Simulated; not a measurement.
# Rb2CdPtC6N6: from a guess to a relaxed structure

Aim: relax a trial structure of Rb2CdPtC6N6 and see where it ends.

Program: an electronic-structure code. Level of theory: DFT PBE, scalar-relativistic, plane waves, PAW. These are calculated values, not measurements.

**1. Starting point**

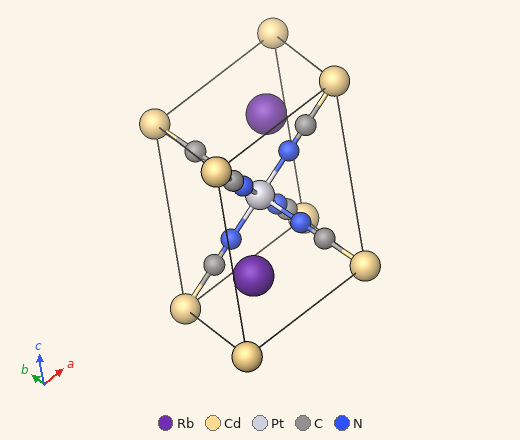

The starting structure, seen slightly off an axis (rubidium purple, cadmium orange, platinum light grey, carbon grey, nitrogen blue). Atoms on the faces are drawn again on the opposite ones.

As a file:

```
CELL_PARAMETERS angstrom
0.00000 5.17850 5.17850
5.17850 0.00000 5.17850
5.17850 5.17850 0.00000
ATOMIC_POSITIONS crystal
Rb 0.25000 0.25000 0.25000
Rb 0.75000 0.75000 0.75000
Cd 0.00000 0.00000 0.00000
Pt 0.50000 0.50000 0.50000
C 0.80680 0.19320 0.19320
C 0.19320 0.80680 0.19320
C 0.19320 0.19320 0.80680
C 0.19320 0.80680 0.80680
C 0.80680 0.19320 0.80680
C 0.80680 0.80680 0.19320
N 0.69383 0.30617 0.30617
N 0.30617 0.69383 0.30617
N 0.30617 0.30617 0.69383
N 0.30617 0.69383 0.69383
N 0.69383 0.30617 0.69383
N 0.69383 0.69383 0.30617
```

A structure generator made this guess: cyanide-bridged rock-salt net of two metals, 2 guest cations a cell (Fm-3m, No. 225). The dimensions are guesses.

**2. A first look at the guess**

File input.yaml:

```yaml
crystal:
  lattice:
    - [0.0, 5.1785, 5.1785]
    - [5.1785, 0.0, 5.1785]
    - [5.1785, 5.1785, 0.0]
  atoms:
    - { symbol: Rb, position: [0.25, 0.25, 0.25] }
    - { symbol: Rb, position: [0.75, 0.75, 0.75] }
    - { symbol: Cd, position: [0.0, 0.0, 0.0] }
    - { symbol: Pt, position: [0.5, 0.5, 0.5] }
    - { symbol: C, position: [0.80679734, 0.19320266, 0.19320266] }
    - { symbol: C, position: [0.19320266, 0.80679734, 0.19320266] }
    - { symbol: C, position: [0.19320266, 0.19320266, 0.80679734] }
    - { symbol: C, position: [0.19320266, 0.80679734, 0.80679734] }
    - { symbol: C, position: [0.80679734, 0.19320266, 0.80679734] }
    - { symbol: C, position: [0.80679734, 0.80679734, 0.19320266] }
    - { symbol: "N", position: [0.69383026, 0.30616974, 0.30616974] }
    - { symbol: "N", position: [0.30616974, 0.69383026, 0.30616974] }
    - { symbol: "N", position: [0.30616974, 0.30616974, 0.69383026] }
    - { symbol: "N", position: [0.30616974, 0.69383026, 0.69383026] }
    - { symbol: "N", position: [0.69383026, 0.30616974, 0.69383026] }
    - { symbol: "N", position: [0.69383026, 0.69383026, 0.30616974] }
basis:
  ecutwfc: 420
kpoints:
  mp_grid: { grid: [4, 4, 4] }
hamiltonian:
  xc: pbe
scf:
  occupations: { method: gaussian, width: 0.1 }
  lower_state_search: "off"
output:
  forces: true
  stress: true
  eigenvalues: true
```

On the command line:

```sh
> dft run input.yaml --threads 1 --pin off --max-ram 2560MiB --backend cpu --events-out ev --progress --plain --runs-dir out
```

Log (excerpt; [...] marks lines left out):

```text
[...]
SCF converged after 12 iterations
Free energy (F): -31108.230695 eV
[...]
E sigma→0 (E₀):  -31108.199760 eV
Entropy (-TS):   -0.061870 eV (-3.867 meV/atom)
Fermi energy:    8.259988 eV
[...]
--- Forces (eV/Å), atoms counted from 1 ---
  atom   1  Rb    -0.00000000     0.00000000     0.00000000
  atom   2  Rb     0.00000000    -0.00000000     0.00000000
  atom   3  Cd    -0.00000000    -0.00000000     0.00000000
  atom   4  Pt     0.00000000    -0.00000000    -0.00000000
  atom   5  C      4.41635483    -0.00000000     0.00000000
  atom   6  C      0.00000000     4.41635483     0.00000000
  atom   7  C     -0.00000000    -0.00000000     4.41635483
  atom   8  C     -4.41635483     0.00000000     0.00000000
[...]
--- Stress (GPa, compression-positive) ---
       22.664942       0.000000       0.000000
        0.000000      22.664942       0.000000
        0.000000       0.000000      22.664942
  P = ⅓ Tr σ = 22.6649 GPa (226.649 kbar)
--- Band table (eV; the first three rows and the last of 8) ---
[...]
```

It took 3.9 s on 1 thread of AMD EPYC 9R45 (Zen 5), shared host; peak memory 0.65 GiB.

The probe gives pressure 22.7 GPa, largest force 4.42 eV/Å, gap on this mesh none (metal). A guess like this is first relaxed loosely on the coarse mesh.

**3. Spin check on a coarse mesh**

Edit input.yaml of step 2 so:

```diff
@@ -9,3 +9,3 @@
     - { symbol: Cd, position: [0.0, 0.0, 0.0] }
-    - { symbol: Pt, position: [0.5, 0.5, 0.5] }
+    - { symbol: Pt, position: [0.5, 0.5, 0.5], spin: 1.0 }
     - { symbol: C, position: [0.80679734, 0.19320266, 0.19320266] }
@@ -35 +35,4 @@
   eigenvalues: true
+  populations: true
+magnetization:
+  spin_polarized: true
```

On the command line:

```sh
> dft run input.yaml --threads 1 --pin off --max-ram 2560MiB --backend cpu --events-out ev --progress --plain --runs-dir out
```

Log:

```text
[... 57 lines left out ...]
SCF 1 converged in 16 iterations: F = -31108.505095 eV  dr2 = 7.16e-8
SCF converged after 16 iterations
Magnetization: 1.9666 μB (55.9833 up, 54.0167 down)
Absolute magnetization: 2.1222 μB (∫|ρ↑−ρ↓|, with the PAW one-centre terms)
Spin contamination: 0.0117 ħ² per cell (⟨S²⟩ above its minimum at these occupations)
Per-site moments (μB) at R_I (Å): [(0.003141848746805881, 1.5294165092760057), (0.0031418487468059314, 1.5294165092760057), (0.010422991091046012, 0.8254124792182496), (1.0100285182796298, 0.8280937511632499), (0.007335520646927901, 0.48262501961850013), (0.007335520646927906, 0.48262501961850013), (0.007335520646927921, 0.48262501961850013), (0.007335520646927917, 0.48262501961850013), (0.007335520646927908, 0.48262501961850013), (0.007335520646927914, 0.48262501961850013), (0.057988909711519585, 0.48262501961850013), (0.05798890971151957, 0.48262501961850013), (0.057988909711519564, 0.48262501961850013), (0.05798890971151959, 0.48262501961850013), (0.05798890971151957, 0.48262501961850013), (0.057988909711519564, 0.48262501961850013)]
Free energy (F): -31108.505095 eV
Harris-Foulkes:  -31108.505094 eV  (|F-HF|=1.28e-7)
Internal energy: -31108.496605 eV  (E = F + TS)
E sigma→0 (E₀):  -31108.500850 eV
Entropy (-TS):   -0.008490 eV (-0.531 meV/atom)
Fermi energy:    8.192473 eV
--- Per-component energies (eV) ---
  E_band       = -1308.400130
  E_kinetic    = 2849.828331
  E_local      = -13040.918090  (includes V_loc(G=0)·N_el)
  E_nonlocal   = 1045.887119
  E_hartree    = 5249.412231
  E_xc         = -1343.806850
  E_vxc        = -1605.954354  (∫ρ·V_xc dr)
  E_paw        = -20133.736969  (= ΣΔE_a)
  E_vpaw       = -1056.056918  (= ΣTr[D̂ρ^β])
  E_aug_tail   = 0.000851  (compensation charges beyond the density's cutoff)
  E_ewald      = -5735.163227
  E_smearing   = -0.008490  (= −TS)
  E_closure    = 0.000000  (closes the sum)
  Σ components = -31108.505095   (vs F -31108.505095, Δ=0.00e0)
--- Forces (eV/Å), atoms counted from 1 ---
  atom   1  Rb     0.00000000     0.00000000     0.00000000
  atom   2  Rb     0.00000000     0.00000000     0.00000000
  atom   3  Cd     0.00000000    -0.00000000     0.00000000
  atom   4  Pt     0.00000000    -0.00000000    -0.00000000
  atom   5  C      4.87047025    -0.00000000     0.00000000
  atom   6  C      0.00000000     4.87047025    -0.00000000
  atom   7  C     -0.00000000     0.00000000     4.87047025
  atom   8  C     -4.87047025     0.00000000     0.00000000
  atom   9  C     -0.00000000    -4.87047025     0.00000000
  atom  10  C     -0.00000000    -0.00000000    -4.87047025
  atom  11  N     -2.11095705    -0.00000000    -0.00000000
  atom  12  N      0.00000000    -2.11095705     0.00000000
  atom  13  N      0.00000000    -0.00000000    -2.11095705
  atom  14  N      2.11095705     0.00000000     0.00000000
  atom  15  N     -0.00000000     2.11095705    -0.00000000
  atom  16  N     -0.00000000     0.00000000     2.11095705
  max |Σ_I F_I| component: 8.87e-16 eV/Å
--- Stress (GPa, compression-positive) ---
       23.255618      -0.000000       0.000000
       -0.000000      23.255618       0.000000
       -0.000000      -0.000000      23.255618
  P = ⅓ Tr σ = 23.2556 GPa (232.556 kbar)
--- Band table (eV; the first three rows and the last of 16) ---
  k-point 0 ↑: bands = ["-95.8782", "-93.3509", "-57.0213", "-57.0213", "-57.0213", "-47.7540", "-47.7540", "-47.7540", "-21.9271", "-21.9241", "-13.1396", "-12.7686", "-12.7686", "-12.7686", "-12.7623", "-12.7623", "-6.0296", "-6.0296", "-6.0296", "-5.9928", "-5.9928", "-5.9928", "-5.1724", "-4.6086", "-4.6086", "-3.4118", "-3.4118", "-2.7566", "-2.6168", "-2.6168", "-2.6168", "-2.4267", "-2.4267", "-2.4267", "-0.4507", "-0.4507", "-0.4507", "0.4693", "0.4693", "0.4693", "1.1125", "1.1125", "1.1125", "1.2270", "1.2270", "1.2270", "1.7319", "1.7319", "1.7319", "3.1861", "3.1861", "3.1861", "5.2882", "5.2882", "8.0961", "8.0961", "8.1340", "8.7232", "8.7232", "8.7232", "8.8764", "8.8764", "8.8764", "9.6872", "9.6872", "9.6872", "10.3713", "10.3713", "10.4014", "11.4694", "11.4694", "11.4694"]
  k-point 1 ↑: bands = ["-95.8782", "-93.3509", "-57.0213", "-57.0213", "-57.0213", "-47.7540", "-47.7540", "-47.7540", "-21.9266", "-21.9245", "-13.1110", "-12.8050", "-12.7779", "-12.7779", "-12.7533", "-12.7533", "-6.0206", "-6.0206", "-6.0115", "-5.9946", "-5.9946", "-5.9876", "-4.9809", "-4.5308", "-4.5308", "-3.6963", "-3.6963", "-3.5208", "-2.6143", "-2.6056", "-2.6056", "-2.0383", "-2.0383", "-1.6879", "-0.5993", "-0.5156", "-0.5156", "0.1911", "0.1911", "0.4409", "1.0620", "1.0620", "1.0822", "1.1897", "1.2114", "1.2114", "1.6358", "1.7566", "1.7566", "3.2832", "3.2832", "3.3013", "5.5351", "5.5351", "7.9613", "7.9613", "8.3629", "8.5863", "8.5863", "8.5891", "9.1158", "9.1158", "9.2132", "9.8060", "9.8060", "9.8996", "10.4740", "10.6146", "10.6146", "11.0595", "11.0595", "11.2516"]
  k-point 2 ↑: bands = ["-95.8782", "-93.3509", "-57.0213", "-57.0213", "-57.0213", "-47.7540", "-47.7540", "-47.7540", "-21.9255", "-21.9255", "-13.0736", "-12.8503", "-12.7830", "-12.7830", "-12.7489", "-12.7489", "-6.0052", "-6.0052", "-6.0028", "-6.0028", "-5.9909", "-5.9845", "-4.6110", "-4.4068", "-4.4068", "-4.1379", "-3.9577", "-3.9577", "-2.6098", "-2.5934", "-2.5934", "-1.6318", "-1.6318", "-1.0975", "-0.8922", "-0.6469", "-0.6469", "-0.1072", "-0.1072", "0.3559", "0.9650", "1.0109", "1.0109", "1.2643", "1.2643", "1.3397", "1.4665", "1.7171", "1.7171", "3.3749", "3.3749", "3.4148", "5.8248", "5.8248", "7.7789", "7.7789", "8.2108", "8.4423", "8.4423", "9.2579", "9.5003", "9.5003", "9.5261", "9.8847", "9.9722", "9.9722", "10.2203", "10.4658", "10.4658", "10.9241", "11.2397", "11.2397"]
  k-point 7 ↓: bands = ["-95.8676", "-92.5789", "-57.0111", "-57.0111", "-57.0111", "-46.8311", "-46.8311", "-46.8311", "-21.9243", "-21.9243", "-12.9378", "-12.7383", "-12.6562", "-12.6562", "-12.6477", "-12.6321", "-6.0094", "-6.0025", "-5.9947", "-5.9947", "-5.9751", "-5.9748", "-4.7744", "-4.4608", "-4.2675", "-3.9108", "-3.1751", "-2.5994", "-2.5994", "-2.5760", "-2.5312", "-2.1309", "-2.1309", "-1.1897", "-0.4597", "-0.4597", "-0.2388", "-0.2178", "0.1014", "0.1014", "1.1512", "1.1798", "1.1798", "1.4535", "1.4578", "1.4578", "1.5876", "1.9834", "1.9834", "3.7062", "3.7062", "3.9377", "5.5917", "5.7303", "8.6917", "8.6917", "8.8484", "8.9286", "9.0794", "9.1878", "9.1878", "9.3488", "9.3766", "9.8621", "9.8621", "10.1997", "10.1997", "10.8816", "11.0545", "11.0545", "11.1389", "11.1865"]
--- Löwdin populations: 16 sites ---
  site symbol       q [e]    m [muB]
     0     Rb      8.1549     0.0002
     1     Rb      8.1549     0.0002
     2     Cd     18.2918     0.0104
     3     Pt     16.8573     1.0156
     4      C      4.3298    -0.0111
     5      C      4.3298    -0.0111
     6      C      4.3298    -0.0111
     7      C      4.3298    -0.0111
     8      C      4.3298    -0.0111
     9      C      4.3298    -0.0111
    10      N      5.2896     0.1465
    11      N      5.2896     0.1465
    12      N      5.2896     0.1465
    13      N      5.2896     0.1465
    14      N      5.2896     0.1465
    15      N      5.2896     0.1465
  spilling = 0.007495 (of n_electrons = 110.000000)
```

Run time: 11 s. Hardware: 1 thread of AMD EPYC 9R45 (Zen 5), shared host; peak memory 0.8 GiB.

Per atom:

```tsv
atom	moment in the atom's sphere (μB)	Löwdin electrons
Rb1	0.00	8.15
Rb2	0.00	8.15
Cd3	0.01	18.29
Pt4	1.01	16.86
C5	0.01	4.33
C6	0.01	4.33
C7	0.01	4.33
C8	0.01	4.33
C9	0.01	4.33
C10	0.01	4.33
N11	0.06	5.29
N12	0.06	5.29
N13	0.06	5.29
N14	0.06	5.29
N15	0.06	5.29
N16	0.06	5.29
```

The Löwdin counts miss 0.82 of the 110 electrons, which the atomic orbitals do not span, so they are no charges.

The same cell is solved with trial moments on Pt. The largest site moment that stays is 1.01 μB and the cell's total 1.97 μB. The workflow keeps spin only above 0.25 μB on a site, so spin is kept from here on.

(Continued in part 2 of 3.)
